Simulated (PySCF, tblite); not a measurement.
# C₅H₁₃GeNSi: geometry, infrared bands and NMR shifts

What infrared bands and NMR shifts should C₅H₁₃GeNSi (`CN[C@H]1[SiH2]CC=[CH][GeH2]1`) show?

The runs use tblite 0.8.0 and PySCF 2.14.0, with density-fitted response routines of our own; the level of theory stands in each step. All values are computed, except where a source is named. Atoms are numbered from 0 throughout.

**1. The molecule as given**

21 atoms, charge 0, multiplicity 1; geometry from: force field or distance geometry start.

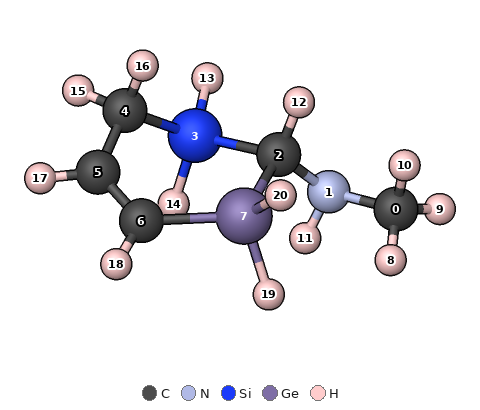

As it starts; carbon dark grey, nitrogen light blue, silicon blue, germanium purple, hydrogen pink, atoms numbered.

**2. Geometry optimisation with GFN2-xTB**

Job settings and geometry (Å):

```
{"job": {"kind": "relax", "xc": "GFN2-xTB", "basis": "xTB"}, "charge": 0, "multiplicity": 1}
C      2.986800    -0.568500     0.101700
N      1.976400     0.418500    -0.298600
C      0.796900     0.317700     0.507100
Si    -0.409700     1.649800    -0.119400
C     -2.049000     1.154700     0.646200
C     -2.664400    -0.040900     0.030800
C     -1.986400    -1.157800    -0.216100
Ge    -0.133400    -1.345500     0.197500
H      2.808700    -1.534200    -0.392300
H      3.972400    -0.134600    -0.111400
H      2.863400    -0.728200     1.197000
H      1.723800     0.277900    -1.279100
H      0.958700     0.462300     1.607100
H      0.001200     2.982600     0.277900
H     -0.513900     1.492000    -1.577600
H     -2.736200     2.002600     0.435000
H     -1.980400     1.066300     1.738300
H     -3.715900    -0.011800    -0.225900
H     -2.534900    -1.998100    -0.661800
H      0.524100    -1.967600    -1.082800
H      0.102600    -2.320200     1.380600
```

Run with:

```
> OMP_NUM_THREADS=1 python probes_run.py task.json out
```

One launch serves the whole session: the jobs run in the order shown.

What it wrote:

```text
step      E/eV     max force
  0    -648.33361    1.731
  1    -648.46960    0.974
  2    -648.52789    0.662
  3    -648.56657    0.574
  4    -648.59710    0.539
  5    -648.62358    0.387
  6    -648.64378    0.401
  7    -648.66338    0.400
  8    -648.68173    0.356
  9    -648.69704    0.298
 10    -648.70868    0.225
 11    -648.71725    0.243
 12    -648.72375    0.211
 13    -648.72968    0.198
 14    -648.73477    0.152
 15    -648.73918    0.161
 16    -648.74418    0.234
 17    -648.75026    0.307
 18    -648.75633    0.255
 19    -648.76111    0.145
 20    -648.76454    0.130
 21    -648.76745    0.112
 22    -648.77014    0.124
 23    -648.77233    0.096
 24    -648.77416    0.085
 25    -648.77595    0.090
 26    -648.77792    0.099
 27    -648.77994    0.107
 28    -648.78180    0.109
 29    -648.78347    0.090
 30    -648.78499    0.094
 31    -648.78620    0.079
 32    -648.78704    0.071
 33    -648.78774    0.062
 34    -648.78855    0.089
 35    -648.78946    0.093
 36    -648.79026    0.056
 37    -648.79087    0.047
 38    -648.79140    0.060
 39    -648.79198    0.080
 40    -648.79257    0.069
 41    -648.79314    0.047
 42    -648.79376    0.061
 43    -648.79457    0.084
 44    -648.79559    0.107
 45    -648.79668    0.086
 46    -648.79763    0.072
 47    -648.79836    0.072
 48    -648.79911    0.078
 49    -648.79985    0.064
 50    -648.80070    0.050
 51    -648.80108    0.044
 52    -648.80150    0.054
 53    -648.80185    0.053
 54    -648.80224    0.048
 55    -648.80266    0.056
 56    -648.80316    0.050
 57    -648.80363    0.067
 58    -648.80402    0.057
 59    -648.80432    0.038
 60    -648.80459    0.043
 61    -648.80482    0.039
 62    -648.80501    0.046
 63    -648.80516    0.032
 64    -648.80528    0.021
 65    -648.80536    0.016
 66    -648.80540    0.019
 67    -648.80546    0.020
 68    -648.80552    0.020
 69    -648.80559    0.020
 70    -648.80565    0.019
 71    -648.80572    0.019
 72    -648.80579    0.023
 73    -648.80588    0.023
 74    -648.80593    0.014
 75    -648.80596    0.012
 76    -648.80598    0.012
 77    -648.80602    0.018
 78    -648.80606    0.026
 79    -648.80612    0.026
 80    -648.80615    0.014
 81    -648.80616    0.010
 82    -648.80618    0.010
 83    -648.80620    0.020
 84    -648.80624    0.026
 85    -648.80628    0.021
 86    -648.80631    0.012
 87    -648.80634    0.011
 88    -648.80636    0.021
 89    -648.80640    0.027
 90    -648.80644    0.021
 91    -648.80647    0.021
 92    -648.80651    0.019
 93    -648.80654    0.016
 94    -648.80657    0.016
 95    -648.80660    0.012
 96    -648.80662    0.011
 97    -648.80664    0.014
 98    -648.80667    0.019
 99    -648.80670    0.018
100    -648.80673    0.015
101    -648.80676    0.013
102    -648.80679    0.015
103    -648.80682    0.019
104    -648.80686    0.015
105    -648.80688    0.011
106    -648.80690    0.008
```

The steps of the relaxation: (not every step is listed)

```csv
step,energy from step 0 (eV),largest force (eV/Å)
0,0.0000,1.7313
1,-0.1360,0.9739
2,-0.1943,0.6618
3,-0.2330,0.5739
4,-0.2635,0.5386
5,-0.2900,0.3865
6,-0.3102,0.4015
7,-0.3298,0.4001
8,-0.3481,0.3559
17,-0.4167,0.3074
26,-0.4443,0.0993
35,-0.4558,0.0935
44,-0.4620,0.1073
53,-0.4682,0.0533
62,-0.4714,0.0457
71,-0.4721,0.0189
80,-0.4725,0.0136
89,-0.4728,0.0266
98,-0.4731,0.0193
101,-0.4732,0.0127
102,-0.4732,0.0150
103,-0.4732,0.0193
104,-0.4733,0.0153
105,-0.4733,0.0108
106,-0.4733,0.0078
```

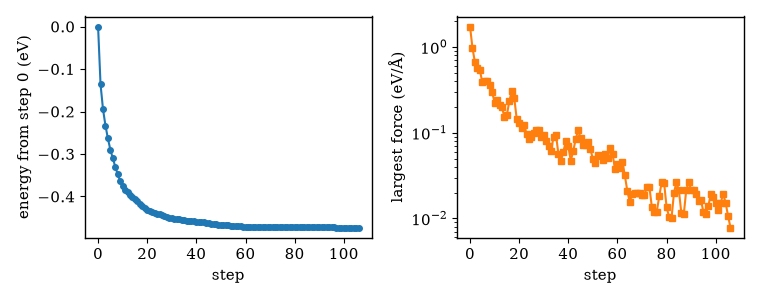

Energy and largest force along the relaxation.

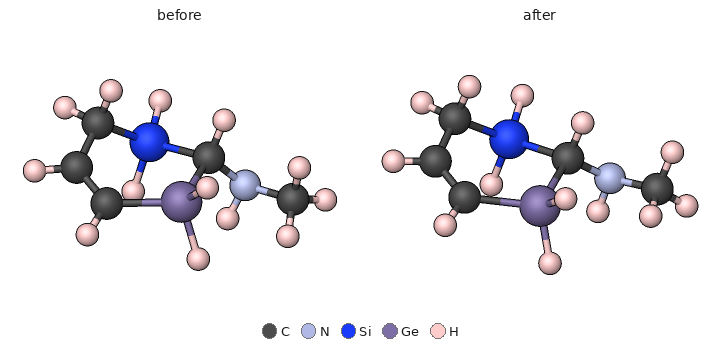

Before and after, at one scale.

Close pairs (by a distance rule), those that changed most:

```csv
bond,before (Å),after (Å),change (Å)
C2–Ge7,1.931,2.027,+0.096
Ge7–H19,1.568,1.520,-0.048
C6–Ge7,1.908,1.947,+0.039
Si3–C4,1.876,1.908,+0.032
Ge7–H20,1.551,1.521,-0.030
C2–H12,1.121,1.095,-0.026
C0–H10,1.114,1.091,-0.023
C0–N1,1.468,1.445,-0.023
```

The end geometry stands in the next job.

**3. Infrared spectrum with GFN2-xTB**

Job settings and geometry (Å):

```
{"job": {"kind": "ir", "xc": "GFN2-xTB", "basis": "xTB"}, "charge": 0, "multiplicity": 1}
C      3.070918    -0.487661     0.237938
N      2.084446     0.459765    -0.228894
C      0.785580     0.276763     0.377805
Si    -0.418972     1.649802    -0.160614
C     -2.117402     1.216065     0.593425
C     -2.724268    -0.054768     0.089480
C     -2.077420    -1.189037    -0.148610
Ge    -0.159991    -1.481200     0.024748
H      2.753023    -1.536487     0.105469
H      4.006453    -0.328362    -0.295505
H      3.240551    -0.316543     1.301807
H      1.997970     0.391371    -1.238879
H      0.925357     0.350318     1.461451
H      0.032297     2.957359     0.325958
H     -0.533609     1.668780    -1.626237
H     -2.812192     2.037408     0.417577
H     -2.006684     1.138997     1.678291
H     -3.798649    -0.016880    -0.067865
H     -2.654226    -2.042005    -0.485089
H      0.313852    -2.113752    -1.273299
H      0.084046    -2.562990     1.065276
```

What it wrote:

```text
mode    cm-1     km/mol
  1      28.5      0.10
  2      89.6      0.66
  3     108.7      1.21
  4     160.5      1.77
  5     175.5      2.02
  6     214.0      2.35
  7     241.9      2.36
  8     260.4      8.50
  9     299.6      2.38
 10     365.6      2.42
 11     406.5     34.21
 12     428.8     12.67
 13     480.1     26.22
 14     532.9     34.03
 15     576.5     13.88
 16     594.5     93.80
 17     629.6     31.18
 18     656.6    243.36
 19     663.9     93.92
 20     693.4    102.47
 21     764.0    162.31
 22     768.0     96.21
 23     783.7     52.01
 24     801.8    141.88
 25     843.0    379.67
 26     849.0     42.98
 27     929.0      0.48
 28     996.4      6.50
 29    1015.3     37.96
 30    1068.8     33.56
 31    1101.6     40.18
 32    1122.1     12.06
 33    1129.2     12.46
 34    1161.5      5.55
 35    1190.1     18.79
 36    1262.0     11.06
 37    1266.1     18.47
 38    1327.0      3.92
 39    1402.9      9.58
 40    1415.9     11.43
 41    1461.6      4.04
 42    1478.3      3.68
 43    1490.5      5.23
 44    1663.4     56.00
 45    1821.3    435.42
 46    1895.5    579.86
 47    2202.9    342.69
 48    2238.5    343.34
 49    2812.8     89.71
 50    2896.6     43.49
 51    2940.8     29.22
 52    2985.3     25.45
 53    2994.5     30.17
 54    2997.0     75.11
 55    3017.8     46.66
 56    3020.6     75.56
 57    3343.3     12.73
```

The strongest bands and the atoms that carry them (share of the mass-weighted mode):

```csv
cm⁻¹,km/mol,atoms
657,243.4,"H19 22 %, C4 17 %, H14 17 %, H15 12 %"
764,162.3,"C2 20 %, H13 14 %, H14 14 %, C4 11 %"
802,141.9,"H11 16 %, C2 14 %, C4 13 %, Si3 13 %"
843,379.7,"H19 28 %, H20 25 %, H11 15 %"
1821,435.4,"H20 63 %, H19 36 %"
1896,579.9,"H19 63 %, H20 36 %"
2203,342.7,H14 96 %
2238,343.3,H13 96 %
```

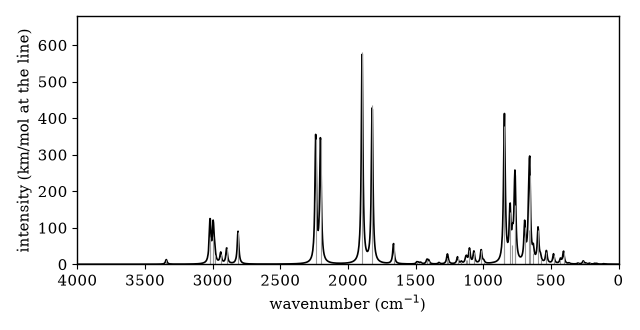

The infrared spectrum from these modes, unscaled. Lines are broadened to a width of 14 cm⁻¹ (Lorentzian).

**4. Nuclear shieldings: PBE0/pcSseg-1**

The job, as its differences from that of step 3:

```diff
@@ -1,2 +1,2 @@
-{"job": {"kind": "ir", "xc": "GFN2-xTB", "basis": "xTB"}, "charge": 0, "multiplicity": 1}
+{"job": {"kind": "nmr", "xc": "PBE0", "basis": "pcSseg-1"}, "charge": 0, "multiplicity": 1}
 C      3.070918    -0.487661     0.237938
```

Method: GIAO PBE0/pcSseg-1 NMR shielding, non-relativistic, gas phase.

What it wrote:

```text
coarse grid: 76984 points
cycle   1  E = -2618.5269135694  dE =  1.023e-01  |g| = 9.398e-01  |ddm| = 4.226e+00
cycle   2  E = -2618.4898465289  dE =  3.707e-02  |g| = 9.843e-01  |ddm| = 1.178e+00
cycle   3  E = -2618.6139500023  dE = -1.241e-01  |g| = 1.105e-01  |ddm| = 7.786e-01
cycle   4  E = -2618.6160132832  dE = -2.063e-03  |g| = 4.833e-02  |ddm| = 1.406e-01
cycle   5  E = -2618.6165297017  dE = -5.164e-04  |g| = 7.953e-03  |ddm| = 5.066e-02
cycle   6  E = -2618.6165427398  dE = -1.304e-05  |g| = 3.390e-03  |ddm| = 9.950e-03
cycle   7  E = -2618.6165454344  dE = -2.695e-06  |g| = 8.896e-04  |ddm| = 3.512e-03
final grid: 161832 points
cycle   8  E = -2618.6166617458  dE =  3.006e-07  |g| = 1.545e-03  |ddm| = 3.437e-03
cycle   9  E = -2618.6166602966  dE =  1.449e-06  |g| = 2.821e-03  |ddm| = 3.708e-03
cycle  10  E = -2618.6166623733  dE = -2.077e-06  |g| = 9.837e-05  |ddm| = 2.351e-03
cycle  11  E = -2618.6166623757  dE = -2.389e-09  |g| = 1.682e-05  |ddm| = 1.063e-04
cycle  12  E = -2618.6166623758  dE = -4.638e-11  |g| = 5.084e-06  |ddm| = 2.138e-05
converged SCF energy = -2618.6166623758

GIAO shielding tensors (ppm)
atom      isotropic    diamagn.    paramagn.     s11        s22        s33       span
  0 C      143.881     245.557    -101.676    120.716    127.971    182.957     62.241
  1 N      220.012     320.362    -100.350    186.989    211.312    261.733     74.744
  2 C      147.326     253.500    -106.174    108.765    135.073    198.139     89.374
  3 Si     395.568     880.791    -485.222    372.735    388.725    425.245     52.509
  4 C      170.306     255.790     -85.484    156.558    164.500    189.861     33.303
  5 C       31.804     253.651    -221.847    -90.537     30.867    155.082    245.618
  6 C       56.130     259.476    -203.346    -55.941     60.473    163.857    219.798
  7 Ge    1503.007    2756.484   -1253.477   1420.662   1478.485   1609.874    189.212
  8 H       29.089      29.799      -0.710     24.108     29.251     33.908      9.800
  9 H       28.889      27.353       1.536     24.281     26.037     36.349     12.068
 10 H       29.315      28.960       0.355     25.472     26.838     35.635     10.162
 11 H       31.832      34.874      -3.041     22.941     33.138     39.418     16.477
 12 H       29.147      33.931      -4.784     25.504     29.015     32.923      7.419
 13 H       27.299      29.712      -2.413     23.512     25.072     33.313      9.800
 14 H       27.711      30.397      -2.685     24.750     25.884     32.500      7.750
 15 H       30.066      29.874       0.192     25.078     28.055     37.065     11.987
 16 H       30.037      31.784      -1.748     26.842     27.356     35.912      9.071
 17 H       24.457      28.833      -4.376     21.481     24.792     27.098      5.616
 18 H       25.603      30.289      -4.687     23.115     25.687     28.006      4.890
 19 H       27.496      30.768      -3.272     21.023     23.173     38.293     17.271
 20 H       26.740      30.096      -3.356     19.988     21.993     38.238     18.250
```

It took 57 s on 1 thread of Intel Xeon Platinum 8375C at 2.90GHz, shared host; peak memory 1 GiB.

Shifts follow as δ = σ(reference) − σ, with reference shieldings (ppm) from runs at the same level and on the same kind of geometry: 1H TMS 31.72, 13C TMS 186.9, 29Si TMS 349.2, 15N NH3 267.7, 73Ge GeMe4 1331. The references are single molecules in the gas phase, so shifts against H2O, NH3, PH3, H3PO4 or CFCl3 are not on the usual liquid scales and can be off by tens of ppm. Atoms listed in one row are averaged.

```csv
atoms,environment,σ (ppm),δ (ppm)
C5,alkene CH,31.8,155.1
C6,alkene CH,56.1,130.8
C0,methyl carbon bonded to N,143.9,43.0
C2,sp3 CH bonded to Ge and N and Si,147.3,39.6
C4,allylic sp3 CH2 bonded to Si,170.3,16.6
H17,hydrogen on an alkene CH,24.46,7.26
H18,hydrogen on an alkene CH,25.60,6.11
H20,"hydrogen on a germanium bonded to 2 C, in a 6-membered ring",26.74,4.98
H13,"hydrogen on a silicon bonded to 2 C, in a 6-membered ring",27.30,4.42
H19,"hydrogen on a germanium bonded to 2 C, in a 6-membered ring",27.50,4.22
H14,"hydrogen on a silicon bonded to 2 C, in a 6-membered ring",27.71,4.01
"H8, H9, H10",hydrogen on a methyl carbon bonded to N,29.10,2.62
H12,hydrogen on an sp3 CH bonded to Ge and N and Si,29.15,2.57
H16,hydrogen on an allylic sp3 CH2 bonded to Si,30.04,1.68
H15,hydrogen on an allylic sp3 CH2 bonded to Si,30.07,1.65
H11,hydrogen on an amine nitrogen,31.83,-0.12
N1,amine nitrogen,220.0,47.7
Si3,"silicon bonded to 2 C, 2 H, in a 6-membered ring",395.6,-46.4
Ge7,"germanium bonded to 2 C, 2 H, in a 6-membered ring",1503,-172
```

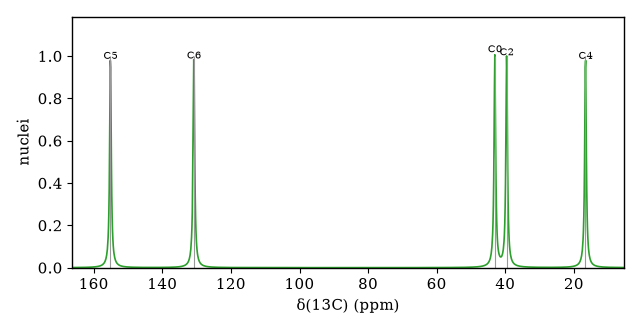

13C lines at the computed shifts, without couplings. Lines are broadened to a width of 0.55 ppm (Lorentzian).

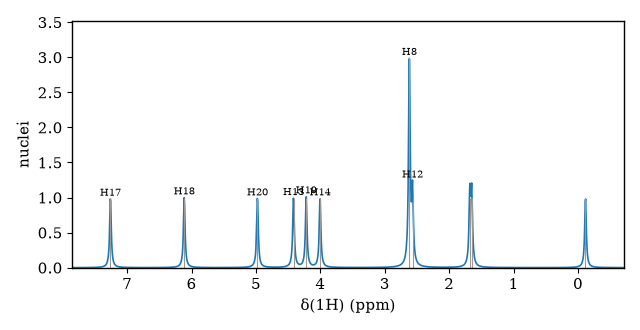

1H lines at the computed shifts, without couplings. Lines are broadened to a width of 0.03 ppm (Lorentzian).

Charges from the same density, by scheme (e):

```csv
atoms,Mulliken,IAO,Hirshfeld,ESP fit
C0,-0.12,-0.30,-0.07,-0.14
N1,-0.46,-0.39,-0.17,-0.59
C2,-0.56,-0.49,-0.14,-0.24
Si3,0.72,0.76,0.33,0.35
C4,-0.52,-0.56,-0.16,-0.33
C5,-0.12,-0.11,-0.04,0.03
C6,-0.43,-0.41,-0.15,-0.53
Ge7,0.46,0.53,0.30,0.50
```

Mulliken charges:

C0 -0.12; N1 -0.46; C2 -0.56; Si3 0.72; C4 -0.52; C5 -0.12; C6 -0.43; Ge7 0.46; H8 0.10; H9 0.12; H10 0.11; H11 0.18; H12 0.16; H13 -0.07; H14 -0.06; H15 0.15; H16 0.16; H17 0.10; H18 0.11; H19 -0.01; H20 -0.01

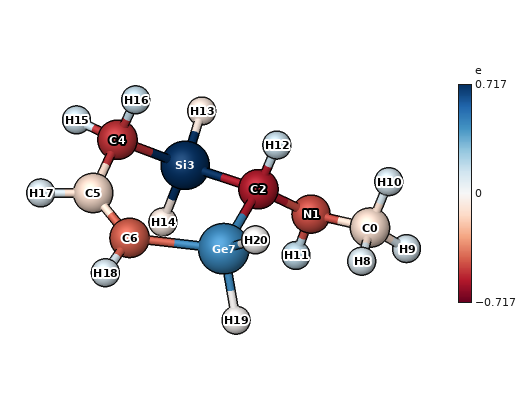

Mulliken charges, as colours on the atoms.

Mayer bond orders: C0–N1 0.99, N1–C2 0.95, C2–Si3 0.85, Si3–C4 0.88, C4–C5 1.05, C5–C6 1.90, C6–Ge7 0.89, Ge7–C2 0.89.

Ring of atoms C2, Si3, C4, C5, C6, Ge7: NICS(0) -1.3, NICS(1) -1.9, NICS(1)zz 3.7 ppm (means of both faces).

**5. What came out**

| quantity | value |
| --- | --- |
| strongest single infrared mode (GFN2-xTB) | 1896 cm⁻¹, 580 km/mol |
| zero-point energy (GFN2-xTB) | 100.2 kcal/mol |
| 13C shifts against TMS (PBE0/pcSseg-1) | 155.1, 130.8, 43.0, 39.6, 16.6 ppm |
| 1H shifts against TMS (PBE0/pcSseg-1, means over atoms taken as alike) | 7.26, 6.11, 4.98, 4.42, 4.22, 4.01, 2.62, 2.57, 1.68, 1.65, -0.12 ppm |
| 15N shifts against NH3 (PBE0/pcSseg-1) | 47.7 ppm |
| 29Si shifts against TMS (PBE0/pcSseg-1) | -46.4 ppm |
| 73Ge shifts against GeMe4 (PBE0/pcSseg-1) | -172 ppm |

What this shows: The optimisation took 106 steps and gained 0.473 eV; among the close pairs (by a distance rule), C2–Ge7 changed most, from 1.931 to 2.027 Å. No mode is imaginary among the 57: a minimum at this level. The strongest single mode, at 1896 cm⁻¹, moves mainly H19 and H20. GFN2-xTB is a fitted tight-binding method: band positions and strengths are rough. Its intensities can rank the bands wrongly. At PBE0/pcSseg-1: The largest span, 246 ppm, is at C5, where the paramagnetic term is -222 ppm. Spin-orbit coupling is left out, which matters for shieldings and couplings at and beside the heavy atoms.
